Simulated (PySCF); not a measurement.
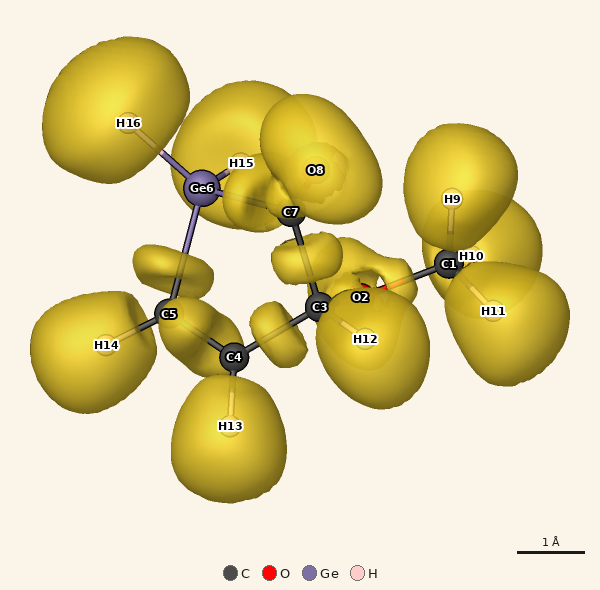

*C5H8GeO2. Isosurface of the ELF at 0.75 (yellow), seen at an oblique angle. Core shells and regions of very low density are left out.*

Geometry: GFN2-xTB.

The calculation used PySCF, PBE0/def2-SVPD, SCF density, gas phase.

```xyz
16

C     2.2456   -0.3569   -0.1062
O     1.0890    0.2922    0.3661
C     0.1516    0.6112   -0.6566
C    -0.8891    1.4898   -0.0301
C    -1.7106    0.9100    0.8421
Ge   -1.4392   -1.0189    0.8374
C    -0.5593   -0.7171   -0.9346
O    -0.5750   -1.3093   -1.9726
H     2.0078   -1.2832   -0.6402
H     2.8444   -0.5886    0.7724
H     2.8151    0.3003   -0.7732
H     0.6449    1.0537   -1.5298
H    -0.9021    2.5410   -0.2794
H    -2.4716    1.4720    1.3600
H    -0.5491   -1.5592    1.9118
H    -2.7100   -1.8279    0.8216
```

**Where are the electrons localised?**

The surface consists of three regions between bonded C–C atoms (shared pairs), eight regions around hydrogen nuclei, two lobes of the valence shell of C pointing towards Ge (polar bonds) and two regions on O in which the atom's valence shell and bonds are merged.

Values along some short contacts:
C–O (1.20 Å): the ELF peaks at about 0.85 between the atoms; a short, multiple covalent bond. C–C (1.33 Å): the ELF peaks at about 0.90 between the atoms; a multiple bond.

Cost: the TDDFT PBE0/def2-SVPD run behind this (16 atoms in its input) took 2.1 min of wall time on one thread of Arm Neoverse N1, with a peak memory of 0.98 GiB. The host was shared, so the time is rough.
